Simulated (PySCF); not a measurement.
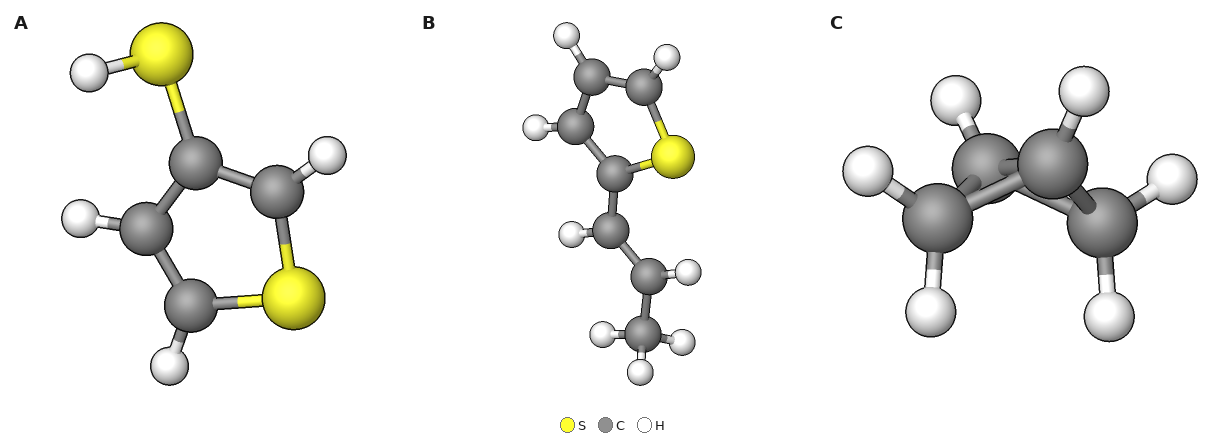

Figure drawn from computed geometries.

```xyz
10
charge 0, multiplicity 1
S     1.9237    1.3175    0.5787
C     0.5071    0.4316   -0.0019
C    -0.3880   -0.3169    0.8243
C    -1.4372   -0.8333    0.1155
S    -1.3620   -0.3963   -1.5448
C     0.0991    0.4712   -1.3130
H     2.5719    0.2543    1.1052
H    -0.2499   -0.4511    1.8975
H    -2.2641   -1.4384    0.4853
H     0.5994    0.9614   -2.1467
```

### Which picture belongs to the input above?

A. The file holds C4H4S2, `Sc1ccsc1`.

Run times: 3 timed runs behind this (inputs of 10 to 16 atoms) took 17 s to 1.9 min of wall time each, on one thread (processor not recorded).
